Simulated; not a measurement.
# TeWO (2H monolayer (Janus)): band edges against the vacuum level

Wanted: ionisation potential and electron affinity of TeWO (2H monolayer (Janus)) from density functionals and G0W0.

Main program and level: unnamed code; density functionals and G0W0, plane waves, PAW, Coulomb interaction cut off across the vacuum.

## (1) Starting point

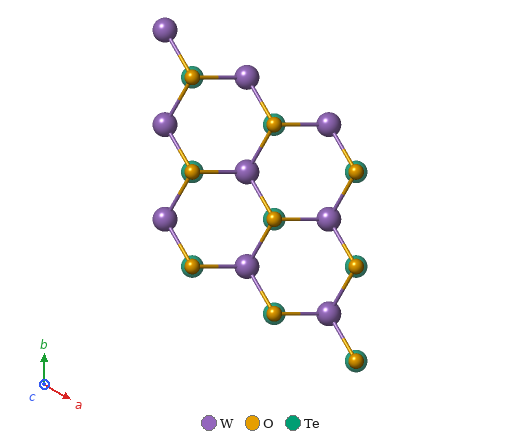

Start, viewed from above; tungsten purple, oxygen orange, tellurium teal. 3×3×1 cells are drawn.

The cell holds 3 atoms: 1 W, 1 O and 1 Te. Cell: a = 3.187 Å, b = 3.187 Å, c = 29.300 Å, α = 90.0°, β = 90.0°, γ = 120.0°. Vacuum lies along c.

The structure was relaxed with PBE. The runs that relaxed it are not among those shown. Spin-orbit coupling is left out unless a step names it. The Coulomb interaction is cut off across the vacuum.

## (2) PBE, 9×9×1 mesh

The cheap functional maps the bands first; the places of the edges decide which points the dearer methods must see.

This step: DFT, PBE, plane waves, PAW; PAW set soft_1.

Contents of input.yaml:

```yaml
crystal:
  lattice:
    - [3.1874273731, 0.0, 0.0]
    - [-1.5937136866, 2.7603930778, 0.0]
    - [0.0, 0.0, 29.3]
  atoms:
    - { symbol: W, position: [0.3333333333, 0.6666666667, 0.5153992336] }
    - { symbol: O, position: [0.6666666667, 0.3333333333, 0.5520064464] }
    - { symbol: Te, position: [0.6666666667, 0.3333333333, 0.4479935536] }
  periodic: [true, true, false]
kpoints:
  mp_grid: { grid: [9, 9, 1] }
  band_path:
    path:
      - [0, 0, 0]
      - [0.5, 0, 0]
      - [0.3333333333333, 0.3333333333333, 0]
      - [0, 0, 0]
    npoints: 10
hamiltonian:
  xc: pbe
  pseudopotentials: { kind: paw, paw: { folder: soft_1 } }
scf:
  occupations: { method: fermi_dirac, width: 0.02 }
  n_extra_bands: 5
output:
  eigenvalues: true
  write_density: true
  write_potential: true
  elf: true
  volumetric_format: npy
```

Command:

```console
dft run input.yaml --threads 8 --pin off --max-ram 17510MiB --backend cpu --events-out ev --progress --plain --runs-dir out
```

Numbers of over 12 decimals in the logs are rounded to 6 here.

What it wrote:

```text
scf.n_extra_bands = 5 over 18 filled bands (N_el = 36.0): the run solves 23 bands
Engine: dft, aarch64-unknown-linux-gnu
Pseudopotentials: kind: paw
Pseudopotential: W, paw, valence charge 14, recommended cutoff 420 eV (normal), soft_1/W.paw
Pseudopotential: O, paw, valence charge 6, recommended cutoff 420 eV (normal), soft_1/O.paw
Pseudopotential: Te, paw, valence charge 16, recommended cutoff 420 eV (normal), soft_1/Te.paw
Functional definition: PBE
  parameter kappa = 0.804
  parameter beta = 0.066725
  exchange = pbe_x(kappa = kappa, mu = beta*pi^2/3)
  correlation = pbe_c(beta = beta)
Crystal: 3 atoms, lattice volume = 257.798 Å³
Basis set: ecut = 420 eV, 5113 PW (Γ)
Bands: 23, of which v1, the nominal top of the filled ones, is band 18 counted from 1 (17 counted from 0)
Symmetry: 6 space group operations
Space group: P3m1 (ITA 156), of the structure as read, at distance tolerance 6.4e-5 Å
k-points: 12 of 81 (time reversal used)
Non-local potential: W, projectors of the file, l = 0: 3, l = 1: 2, l = 2: 2, l = 3: 1
Non-local potential: O, projectors of the file, l = 0: 2, l = 1: 2, l = 2: 1
Non-local potential: Te, projectors of the file, l = 0: 2, l = 1: 2, l = 2: 2, l = 3: 1
PAW form: soft (Blöchl's): semilocal exchange-correlation on the pseudo side does not see the compensation charge
PAW one-centre angular grid: W, 590 points (default); XC on 64 Gauss nodes
PAW one-centre angular grid: O, 110 points (default); XC on 64 Gauss nodes
PAW one-centre angular grid: Te, 590 points (default); XC on 64 Gauss nodes
Initial density: superposition of atomic densities (neutral atoms: chi_scale 0, normalization atom)
Initial wavefunctions: pseudopotential atomic-orbital guess
Functional: x = pbe(κ = 0.804, μ = 0.219515), c = pbe(β = 0.066725)
SCF iter   1: F=—  HF=-17934.597031 eV  |F-HF|=—  |Δ(HF+E_count)|=         —  Δρ=4.79e-2  dr2=1.10e1  ethr=3.10e-3  ⟨swp⟩=16.5  Hψ=2452  notcnv=0
preconditioner: auto → Resta (q_TF=auto, 1.965 Å⁻¹)  ε∞=2.1  [insulator: Δε(μ)=1.801 eV  Ē_g=8.724 eV  σ=0.020 eV  W_gap=1.00  n_scr=18 (ndim 8)  ℏωp=9.3 eV  f_vac=0.764  D(μ)=0.00/eV (n_scr^D=0)  ε∞_Penn≈2.1  vacuum switching on, ρ_ref=5.5e-3 e/Å³]
SCF iter   2: F=—  HF=-17935.962870 eV  |F-HF|=—  |Δ(HF+E_count)|=    1.37e0  Δρ=7.06e-2  dr2=5.59e1  ethr=3.10e-3  ⟨swp⟩=6.7  Hψ=956  notcnv=0  defer=12  recentre
preconditioner: auto → LDOS  [insulator: Δε(μ)=0.115 eV  Ē_g=8.794 eV  σ=0.020 eV  W_gap=0.87  n_scr=18 (ndim 8)  ℏωp=9.8 eV  f_vac=0.767  D(μ)=0.40/eV (n_scr^D=4)  ε∞_Penn≈2.2  β→1.0]
SCF iter   3: F=—  HF=-17933.291474 eV  |F-HF|=—  |Δ(HF+E_count)|=    2.67e0  Δρ=2.54e-2  dr2=3.75e0  ethr=3.10e-3  ⟨swp⟩=5.8  Hψ=933  notcnv=0  defer=4
SCF iter   4: F=—  HF=-17932.808048 eV  |F-HF|=—  |Δ(HF+E_count)|=   4.83e-1  Δρ=5.82e-3  dr2=4.75e-1  ethr=3.10e-3  ⟨swp⟩=3.8  Hψ=603  notcnv=0  defer=12
SCF iter   5: F=—  HF=-17932.754171 eV  |F-HF|=—  |Δ(HF+E_count)|=   5.39e-2  Δρ=3.51e-3  dr2=4.43e-2  ethr=1.32e-3  ⟨swp⟩=3.5  Hψ=534  notcnv=0  defer=5
SCF iter   6: F=—  HF=-17932.750708 eV  |F-HF|=—  |Δ(HF+E_count)|=   3.46e-3  Δρ=8.15e-4  dr2=2.44e-3  ethr=1.23e-4  ⟨swp⟩=4.0  Hψ=632  notcnv=0  defer=5
SCF iter   7: F=—  HF=-17932.750526 eV  |F-HF|=—  |Δ(HF+E_count)|=   1.81e-4  Δρ=2.38e-4  dr2=1.01e-4  ethr=6.77e-6  ⟨swp⟩=4.3  Hψ=704  notcnv=0  defer=5
SCF iter   8: F=—  HF=-17932.750617 eV  |F-HF|=—  |Δ(HF+E_count)|=   9.03e-5  Δρ=7.27e-5  dr2=1.68e-5  ethr=2.82e-7  ⟨swp⟩=3.8  Hψ=705  notcnv=0  defer=5
SCF iter   9: F=—  HF=-17932.750520 eV  |F-HF|=—  |Δ(HF+E_count)|=   9.72e-5  Δρ=1.82e-5  dr2=9.53e-7  ethr=4.66e-8  ⟨swp⟩=3.1  Hψ=467  notcnv=0  defer=5
SCF iter  10: F=-17932.750521 eV  HF=-17932.750521 eV  |F-HF|=3.75e-8  |Δ(HF+E_count)|=   1.66e-6  Δρ=4.16e-6  dr2=3.83e-8  ethr=2.78e-10  ⟨swp⟩=11.0  Hψ=1758  notcnv=0
SCF 1 converged in 10 iterations: F = -17932.750521 eV  dr2 = 3.83e-8
[...]
NSCF: frozen V_eff on 31 k-points
WARN: The output density's exchange-correlation potential varies sharply where the density is thin. Do not read a vacuum level from v_tot or v_xc, or from such a field of the output density. On a cell that repeats whose density bears no net charge and no dipole along the vacuum's axis use v_es (v_loc + v_h of the components); under efield.dipole_correction with no amplitude use v_es + v_field, which holds any externa [...]
SCF converged after 10 iterations
Free energy (F): -17932.750521 eV
Harris-Foulkes:  -17932.750521 eV  (|F-HF|=3.75e-8)
Internal energy: -17932.750521 eV  (E = F + TS)
E sigma→0 (E₀):  -17932.750521 eV
Fermi energy:    -4.266610 eV
--- Per-component energies (eV) ---
  E_band       = -1048.887725
  E_kinetic    = 760.867173
  E_local      = -80082.694085  (includes V_loc(G=0)·N_el)
  E_nonlocal   = 93.848366
  E_hartree    = 39602.042434
  E_xc         = -460.874748
  E_vxc        = -423.578454  (∫ρ·V_xc dr)
  E_paw        = -13411.550134  (= ΣΔE_a)
  E_vpaw       = -601.407925  (= ΣTr[D̂ρ^β])
  E_aug_tail   = 0.000963  (compensation charges beyond the density's cutoff)
  E_ewald      = 35565.609510
  E_smearing   = -0.000000  (= −TS)
  E_closure    = -0.000000  (closes the sum)
  Σ components = -17932.750521   (vs F -17932.750521, Δ=0.00e0)
--- Band table (eV; the first three rows and the last of 12) ---
  k-point 0: bands = [... 14 lower, -8.9984, -5.7485, -5.7485, -4.5968, -2.4552 (-2.4552°), -2.4552 (-2.4552°), -2.2989 (-2.2991°), -1.2131, ... 1 higher]
  k-point 1: bands = [... 14 lower, -8.7748, -6.2902, -5.8885, -4.7445, -2.6774 (-2.6773°), -2.3410 (-2.3410°), -2.0774 (-2.0775°), -1.6711, ... 1 higher]
  k-point 2: bands = [... 14 lower, -8.4283, -7.7244, -6.0878, -5.3738, -3.3702, -2.4045, -2.1423 (-2.1423°), -1.2803, ... 1 higher]
  k-point 11: bands = [... 14 lower, -9.4809, -9.2679, -7.4673, -5.8658, -3.8359, -3.0157, -1.4271, -0.9878, ... 1 higher]
  ° read free of the cell's end (the report's vacuum.weakly_bound_levels)
```

Run time: 3.3 s. Hardware: 8 threads of Arm Neoverse V1, shared host; peak memory 0.66 GiB.

Reading the cycles: dr2 is the Hartree energy of the density residual (eV), the measure of convergence; HF is the Harris–Foulkes estimate of the energy, which meets the free energy F at convergence.

Numbers from this step:

```
filled bands                    : 18
gap                             : 0.7011 eV
valence top at                  : Γ
conduction bottom at            : k = (0.400, 0.000, 0.000)
least direct gap                : 1.598 eV
cell height                     : 29.30 Å
thickness between outer atoms   : 3.048 Å
ionisation potential (top face) : 5.842 eV
electron affinity (top face)    : 5.141 eV
```

The gap is indirect, with the least direct gap 0.90 eV higher.

Planar mean of the electrostatic potential energy against height above the sheet's middle:

```tsv
height above the sheet's middle (Å)	planar mean of the electrostatic potential energy (eV)
-8	-1.25
-7	-1.25
-6	-1.25
-5	-1.25
-4	-1.32
-3	-2.51
-2	-15.0
-1	-15.1
0	-16.9
1	-17.2
2	-4.18
3	1.12
4	1.24
5	1.25
6	1.25
7	1.25
8	1.25
```

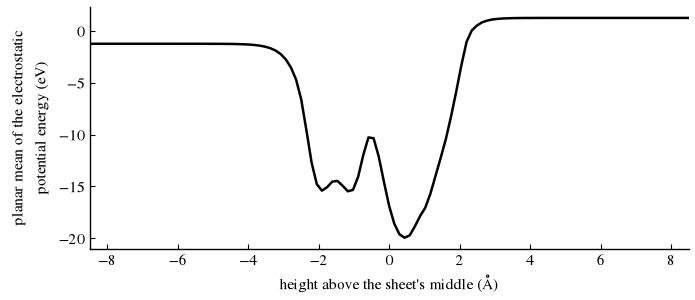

Planar mean of the electrostatic potential energy, plotted against height above the sheet's middle.

## (3) r2SCAN, 9×9×1 mesh

r2SCAN sits between gradient functionals and hybrids in what it does to gaps, at little more than semilocal cost.

This step: DFT, r2SCAN, plane waves, PAW; PAW set soft_1.

Contents of input.yaml:

```yaml
crystal:
  lattice:
    - [3.1874273731, 0.0, 0.0]
    - [-1.5937136866, 2.7603930778, 0.0]
    - [0.0, 0.0, 29.3]
  atoms:
    - { symbol: W, position: [0.3333333333, 0.6666666667, 0.5153992336] }
    - { symbol: O, position: [0.6666666667, 0.3333333333, 0.5520064464] }
    - { symbol: Te, position: [0.6666666667, 0.3333333333, 0.4479935536] }
  periodic: [true, true, false]
kpoints:
  mp_grid: { grid: [9, 9, 1] }
  band_path:
    path:
      - [0.0, 0.0, 0.0]
      - [0.5, 0.0, 0.0]
      - [0.3333333333, 0.3333333333, 0.0]
      - [0.4, 0.0, 0.0]
      - [0.1111111111, 0.4444444444, 0.0]
    npoints: 1
hamiltonian:
  xc: r2scan
  pseudopotentials: { kind: paw, paw: { folder: soft_1 } }
scf:
  occupations: { method: fixed }
  n_extra_bands: 5
output:
  eigenvalues: true
```

What it wrote:

```text
[...]
Crystal: 3 atoms, lattice volume = 257.798 Å³
Basis set: ecut = 500 eV, 6545 PW (Γ), exchange–correlation on 96×96×864 points (64 copies of the dense FFT grid, shifted against one another)
Bands: 23, of which v1, the nominal top of the filled ones, is band 18 counted from 1 (17 counted from 0)
Symmetry: 6 space group operations
[...]
k-points: 12 of 81 (time reversal used)
[...]
SCF iter   1: F=—  HF=-17962.498250 eV  |F-HF|=—  |Δ(HF+E_count)|=         —  Δρ=4.65e-2  dr2=1.07e1  dr2_τ=4.46e-1  ethr=3.10e-3  ⟨swp⟩=8.0  Hψ=1657  notcnv=0  defer=35
[...]
SCF iter  12: F=-17960.963070 eV  HF=-17960.963070 eV  |F-HF|=1.55e-8  |Δ(HF+E_count)|=   2.05e-7  Δρ=4.48e-6  dr2=5.13e-8  dr2_τ=1.57e-9  ethr=2.78e-10  ⟨swp⟩=18.8  Hψ=2464  notcnv=0
SCF 1 converged in 12 iterations: F = -17960.963070 eV  dr2 = 5.13e-8
[...]
NSCF: frozen V_eff on 5 k-points
SCF converged after 12 iterations
Free energy (F): -17960.963070 eV
[...]
Internal energy: -17960.963070 eV  (E = F + TS)
E sigma→0 (E₀):  -17960.963070 eV
Fermi energy:    -4.763026 eV
[...]
--- Band table (eV; the first three rows and the last of 12) ---
  k-point 0: bands = [... 14 lower, -9.3656, -5.9568, -5.9568, -4.7630, -2.4356 (-2.4356°), -2.4356 (-2.4356°), -2.0212 (-2.0217°), -1.0301, ... 1 higher]
  k-point 1: bands = [... 14 lower, -9.1396, -6.5179, -6.1025, -4.9219, -2.6231 (-2.6231°), -2.3331 (-2.3331°), -1.8823 (-1.8824°), -1.5541, ... 1 higher]
  k-point 2: bands = [... 14 lower, -8.7787, -8.0271, -6.3186, -5.5606, -3.3734, -2.4353, -2.0827 (-2.0827°), -0.9916, ... 1 higher]
  k-point 11: bands = [... 14 lower, -9.8550, -9.6249, -7.8076, -6.0582, -3.9004, -3.0662, -1.4166, -0.9060, ... 1 higher]
  ° read free of the cell's end (the report's vacuum.weakly_bound_levels)
```

It took 5.1 s on 8 threads; peak memory 1.1 GiB; 37 s of CPU time.

This step gave:

| Item | Value |
| --- | --- |
| gap | 0.8288 eV |
| valence top at | Γ |
| conduction bottom at | k = (0.400, 0.000, 0.000) |
| least direct gap | 1.757 eV |
| cell height | 29.30 Å |
| thickness between outer atoms | 3.048 Å |
| ionisation potential (top face) | 6.077 eV |
| electron affinity (top face) | 5.248 eV |

The gap stands +0.13 eV against PBE.

## (4) HSE06, 6×6×1 mesh

HSE06 mixes in a quarter of exact exchange at short range. Exchange couples all pairs of k points, which makes a full band path dear, so levels are read on the mesh and at chosen points.

This step: DFT, HSE06, plane waves, PAW; PAW set soft_1.

Changes to input.yaml since step 3:

```diff
@@ -11,3 +11,3 @@
 kpoints:
-  mp_grid: { grid: [9, 9, 1] }
+  mp_grid: { grid: [6, 6, 1] }
   band_path:
@@ -21,3 +21,3 @@
 hamiltonian:
-  xc: r2scan
+  xc: hse06
   pseudopotentials: { kind: paw, paw: { folder: soft_1 } }
@@ -26,2 +26,3 @@
   n_extra_bands: 5
+  convergence: { dr2_threshold: 1.0e-10 }
 output:
```

What it wrote:

```text
[...]
davidson cushion auto → on  (no smearing: the cushion is to keep the highest requested band from converging to the state above it; pin scf.eigensolver.cushion to override)
Crystal: 3 atoms, lattice volume = 257.798 Å³
Basis set: ecut = 420 eV, 5113 PW (Γ)
Bands: 23, of which v1, the nominal top of the filled ones, is band 18 counted from 1 (17 counted from 0)
Symmetry: 6 space group operations
[...]
k-points: 7 of 36 (time reversal used)
[...]
k-point 0: bands = [... 14 lower, -9.9728, -6.2994, -6.2994, -5.0266, -2.1685, -2.1685, -2.1582, -1.1019, ... 1 higher]
  k-point 1: bands = [... 14 lower, -9.5286, -7.5990, -6.5677, -5.5281, -2.7497, -2.0947, -1.9749, -1.4873, ... 1 higher]
  k-point 2: bands = [... 14 lower, -10.5809, -8.8119, -6.7199, -6.4916, -3.7376, -2.4200, -1.5053, -0.4081, ... 1 higher]
  k-point 6: bands = [... 14 lower, -10.6589, -10.3493, -8.3086, -6.3895, -3.7238, -2.8925, -1.0628, -0.5216, ... 1 higher]
  the weakly bound empty levels are not read free of the cell's end (exact_exchange)
[key lines of the parts left out:]
Free energy (F): -17937.559678 eV
Fermi energy:    -5.026569 eV
```

Run time: 41 s. Hardware: 8 threads; peak memory 3.4 GiB.

This step gave:

```yaml
gap: 1.239 eV
valence_top_at: Γ
conduction_bottom_at: k = (0.400, 0.000, 0.000)
least_direct_gap: 2.265 eV
ionisation_potential_top_face: 6.414 eV
electron_affinity_top_face: 5.175 eV
```

The gap stands +0.54 eV against PBE.

## (5) PBE0, 6×6×1 mesh

PBE0 differs from HSE06 by long-range exchange, so the pair shows what that tail is worth.

This step: DFT, PBE0, plane waves, PAW; PAW set soft_1.

Changes to input.yaml since step 4:

```diff
@@ -21,3 +21,3 @@
 hamiltonian:
-  xc: hse06
+  xc: pbe0
   pseudopotentials: { kind: paw, paw: { folder: soft_1 } }
@@ -26,4 +26,7 @@
   n_extra_bands: 5
-  convergence: { dr2_threshold: 1.0e-10 }
 output:
   eigenvalues: true
+  write_density: true
+  write_potential: true
+  elf: true
+  volumetric_format: npy
```

What it wrote:

```text
[...]
Crystal: 3 atoms, lattice volume = 257.798 Å³
Basis set: ecut = 420 eV, 5113 PW (Γ)
Bands: 23, of which v1, the nominal top of the filled ones, is band 18 counted from 1 (17 counted from 0)
Symmetry: 6 space group operations
[...]
k-points: 7 of 36 (time reversal used)
[...]
k-point 0: bands = [... 14 lower, -10.3817, -6.6600, -6.6600, -5.3692, -1.8859, -1.8127, -1.8127, -0.9660, ... 1 higher]
  k-point 1: bands = [... 14 lower, -9.9305, -7.9720, -6.9268, -5.8835, -2.4091, -1.7394, -1.6235, -1.2086, ... 1 higher]
  k-point 2: bands = [... 14 lower, -10.9848, -9.2000, -7.0769, -6.8711, -3.3887, -2.0659, -1.1305, -0.0230, ... 1 higher]
  k-point 6: bands = [... 14 lower, -11.0604, -10.7470, -8.6844, -6.7533, -3.3786, -2.5382, -0.6786, -0.1347, ... 1 higher]
  the weakly bound empty levels are not read free of the cell's end (exact_exchange)
[key lines of the parts left out:]
Free energy (F): -17934.316928 eV
Fermi energy:    -5.369189 eV
```

The job ended after 39 s (8 threads; peak memory 3.3 GiB).

Numbers from this step:

* gap: 1.934 eV
* valence top at: Γ
* conduction bottom at: k = (0.400, 0.000, 0.000)
* least direct gap: 2.950 eV
* ionisation potential (top face): 6.770 eV
* electron affinity (top face): 4.836 eV

The gap stands +1.23 eV against PBE.

## (6) G0W0@PBE, 100 bands, 6×6×1 mesh

G0W0 replaces the xc potential by the self-energy, built once from these orbitals. Only a window of levels is corrected, while the sums run over the empty bands that the input names. This step takes PAW set soft_1 files.

This step: G0W0 on PBE, plane waves, PAW; PAW set soft_1.

Contents of input.yaml:

```yaml
crystal:
  lattice:
    - [3.1874273731, 0.0, 0.0]
    - [-1.5937136866, 2.7603930778, 0.0]
    - [0.0, 0.0, 29.3]
  atoms:
    - { symbol: W, position: [0.3333333333, 0.6666666667, 0.5153992336] }
    - { symbol: O, position: [0.6666666667, 0.3333333333, 0.5520064464] }
    - { symbol: Te, position: [0.6666666667, 0.3333333333, 0.4479935536] }
  periodic: [true, true, false]
kpoints:
  mp_grid: { grid: [6, 6, 1] }
hamiltonian:
  xc: pbe
  pseudopotentials: { kind: paw, paw: { folder: soft_1 } }
scf:
  occupations: { method: fixed }
gw:
  n_empty_bands: 82
  ecut_chi: 27.0
  qp_bands: [v2, c2]
  qp_kpoints: band_edges
  screening: { model: contour_deformation }
```

What it wrote:

```text
[...]
Crystal: 3 atoms, lattice volume = 257.798 Å³
Basis set: ecut = 420 eV, 5113 PW (Γ)
Bands: 22, of which v1, the nominal top of the filled ones, is band 18 counted from 1 (17 counted from 0)
Symmetry: 6 space group operations
[...]
k-points: 7 of 36 (time reversal used)
[...]
1    20     -2.3194   -16.2613    -3.4041   -20.7611  0.7166    -1.1648    -1.2238  root
[...]
6    17     -7.4666   -20.9071     3.1385   -17.7933  0.7125    -7.4420    -7.4420  root
     6    18     -5.8638   -18.4172     1.3884   -17.3658  0.7241    -5.5299    -5.5268  root
     6    19     -3.8339   -15.1495    -3.3687   -19.5400  0.7179    -2.7637    -2.8120  root
     6    20     -3.0141   -14.7984    -3.2214   -19.0251  0.7218    -1.9781    -2.0087  root
[key lines of the parts left out:]
SCF converged after 12 iterations
Free energy (F): -17932.751478 eV
Fermi energy:    -4.596465 eV
```

Wall time 11 s (8 threads); peak memory 1.1 GiB; 78 s of CPU time.

Numbers from this step:

```yaml
bands_summed: 100
plane_waves_in_the_screening_matrix: 103
g0w0_gap_on_the_mesh: 1.401 eV
k_of_the_valence_top: 0, 0, 0
k_of_the_conduction_bottom: 0, -0.5, 0
starting_gap_on_the_mesh: 0.7164 eV
least_direct_g0w0_gap_on_the_computed_points: 2.422 eV
```

The gap on the mesh goes from 0.72 eV to 1.40 eV, a correction of +0.68 eV. Between the two edge states, bare exchange in place of the xc potential would open the gap by 5.55 eV, and correlation takes back 4.87 eV.

[end of part 1 of 2]

[Paths, hosts, dates, memory and timing lines, banners, echoed tables and standing remarks are left out of the program output.]

[Logs are printed without paths, hosts, clocks, repeated set-up lines and the standing remarks that a program may print on its own settings, such as how far it seeks lower states.]

[Runs of the session that timed out or met a known fault of the program may be left out.]

[Cells called generated may have been cut or substituted from an entry of the Crystallography Open Database or the Materials Project.]

[Hosts, paths, dates, database ids (printed as entryN), source tags and the programs' standing remarks are cut or masked in the printed files.]
